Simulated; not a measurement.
# Calculations on CH8Si2

### Relaxation

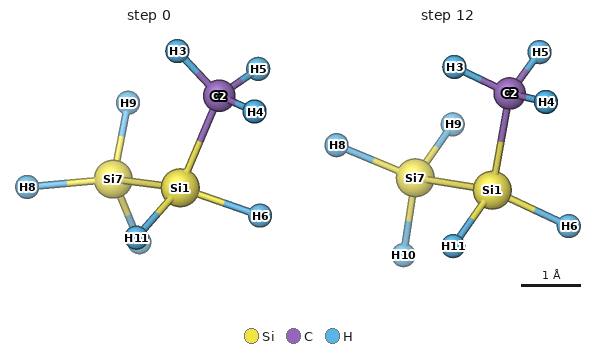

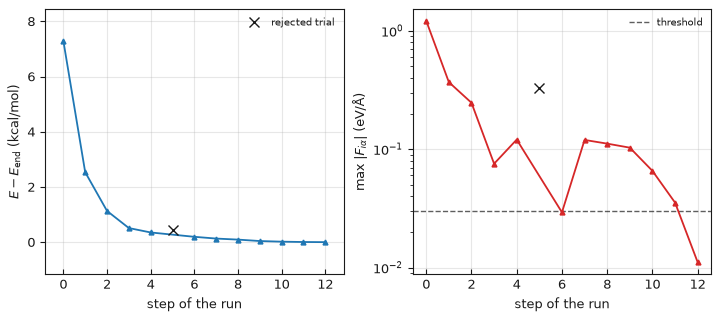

First and last geometry of a relaxation of CH8Si2, with the history of the run. Style: ball-and-stick. Shown from a free direction.

The run was meant to prepare an end point of a later path (reaction) calculation, from a guessed geometry; whether the relaxed structure still is that end point isn't judged here.

Level of theory: RKS revPBE/6-31G* in the program.

Input
```yaml
crystal:
  periodic: [false, false, false]
  atoms:
    - { symbol: Si, position_ang: [0.312169, -0.00441, 0.030487] }
    - { symbol: C, position_ang: [0.833869, -0.023786, 1.827184] }
    - { symbol: H, position_ang: [0.048148, -0.123621, 2.596806] }
    - { symbol: H, position_ang: [1.532493, -0.868739, 1.959893] }
    - { symbol: H, position_ang: [1.389828, 0.90554, 2.03468] }
    - { symbol: H, position_ang: [1.721522, 0.113602, -0.348703] }
    - { symbol: Si, position_ang: [-0.993598, 1.824511, -0.705451] }
    - { symbol: H, position_ang: [-2.431775, 1.421403, -0.882826] }
    - { symbol: H, position_ang: [-0.949903, 2.965535, 0.275734] }
    - { symbol: H, position_ang: [-0.480795, 2.344062, -2.021137] }
    - { symbol: H, position_ang: [-0.26326, -1.305496, -0.462665] }
basis:
  gaussian: { orbitals: "6-31G*" }
hamiltonian:
  xc: revpbe
relax:
  f_tol: 0.03
  max_steps: 50
```

Run as
```bash
dft run input.yaml --threads 1 --pin off --max-ram 2048MiB --backend cpu --events-out ev --progress --plain --runs-dir out
```

> What do the curves and the structures tell?

It converged. H8 moves most after the best rigid fit: 0.76 Å. Largest moves by element: H 0.76 Å, Si 0.26 Å, C 0.15 Å. Near-neighbour distances that change, for instance: Si1–H6 1.464 → 1.507 Å, Si1–C2 1.871 → 1.910 Å. Among the angles between lasting bonds that change: C2–Si1–H6 88.9° → 109.9°, Si1–C2–H3 118.1° → 111.1°, C2–Si1–Si7 117.4° → 112.9°. Among other motions, groups turn about Si1–Si7 by about 35°. After 11 accepted moves (12 points after the start) the energy has fallen by 7.29 kcal/mol. Largest force component: 1.2 eV/Å at the start, 0.011 eV/Å at the end. The line search rejected the trial step at point 5 of the run, counted from 0. The forces were under the threshold at step 6 (counted from 0), but the run went on from there. The run took 16 s on 1 thread of Intel(R) Xeon(R) 6975P-C (Granite Rapids), with other jobs on the host, peak memory 0.13 GiB.

### Relaxation

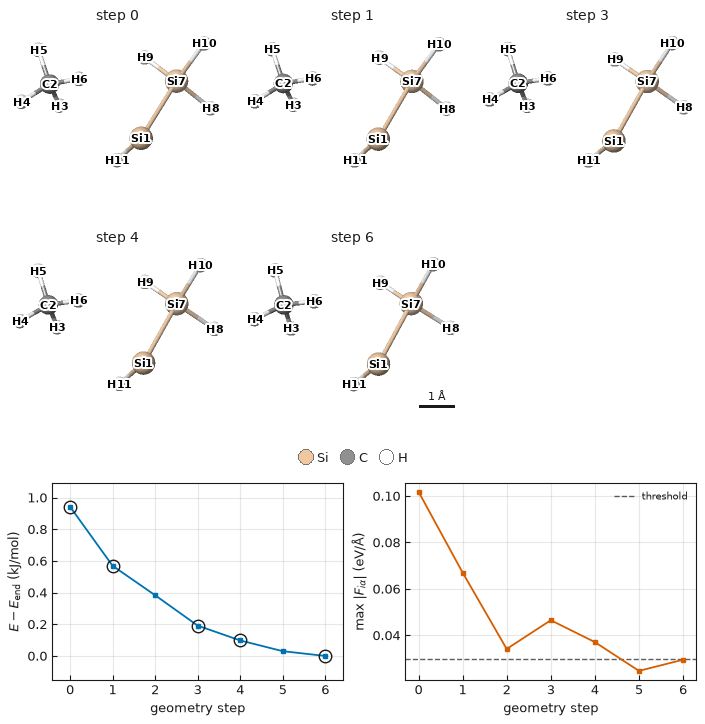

Frames of a relaxation of CH8Si2, marked on the history of the run. The picture is a ball-and-stick view, seen at a tilt.

The run was meant to prepare an end point of a later path (reaction) calculation, from a guessed geometry; whether the relaxed structure still is that end point isn't judged here.

Level of theory: RKS revPBE/6-31G*. (no spin polarisation; force threshold 0.03 eV/Å; at most 50 steps)

> Describe the path.

After 6 geometry steps the energy has fallen by 0.94 kJ/mol. Largest force component: 0.1 eV/Å at the start, 0.029 eV/Å at the end. The atom that moves furthest after the best rigid fit is H8 (0.18 Å). Largest moves by element: H 0.18 Å, Si 0.16 Å, C 0.06 Å. Among the contacts that change: Si1–Si7 2.416 → 2.411 Å. Cost: 9.1 s on 1 thread of Intel(R) Xeon(R) 6975P-C (Granite Rapids), on a shared host, peak memory 0.13 GiB. From step 0 to 1: H11 moves most (0.08 Å), energy −0.37 kJ/mol. From step 1 to 3: H8 moves most (0.08 Å), energy −0.38 kJ/mol. From step 3 to 4: H10 moves most (0.05 Å), energy −0.09 kJ/mol. From step 4 to 6: H10 moves most (0.07 Å), energy −0.10 kJ/mol.

Limits of the set-up: the start holds two separate molecules, 2.4 Å apart at their closest, whose relative position is a soft coordinate and is computed without a dispersion correction.

### Path

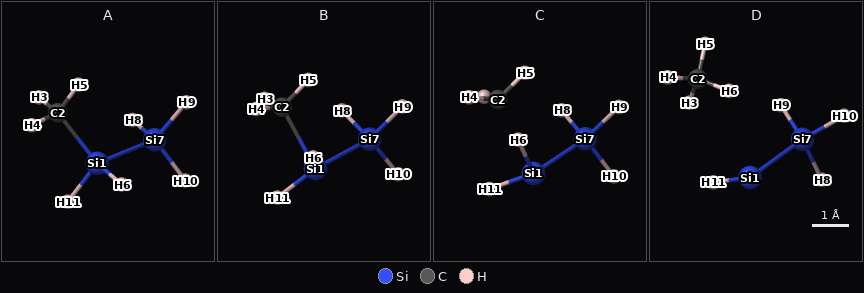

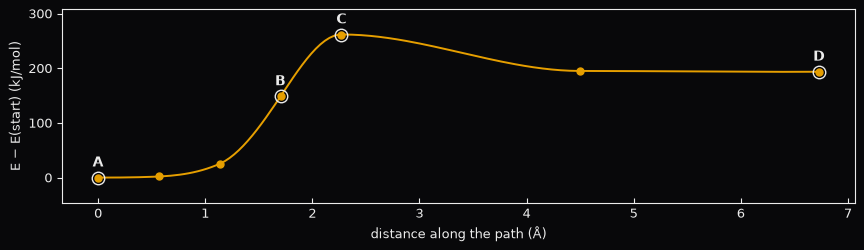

A search for the minimum-energy path of CH$_{8}$Si$_{2}$ by the nudged elastic band. Images are numbered from 0 (start) to 6 (end). Frames A to D are images 0, 3, 4, 6. Style: ball-and-stick. Shown from a free direction.

Method: RKS revPBE/6-31G*. Settings: 5 movable images; climbing image; force threshold 0.05 eV/Å; iteration limit 60; starting path through a guess of the saddle point.

> Describe the mechanism and the energy profile.

Breaking: Si1–C2 (1.91 → 2.35 at the top → 3.24 Å), Si1–H6 (1.51 → 1.54 at the top → 2.81 Å). Forming: C2–H6 (2.81 → 1.54 at the top → 1.10 Å). The energy climbs by 261.7 kJ/mol to image 4 and then falls by 68.1 kJ/mol, so the end point sits at +193.6 kJ/mol. The band is converged. At the top, the vibrational analysis gives one imaginary mode (1105i cm⁻¹), as a transition state must have.
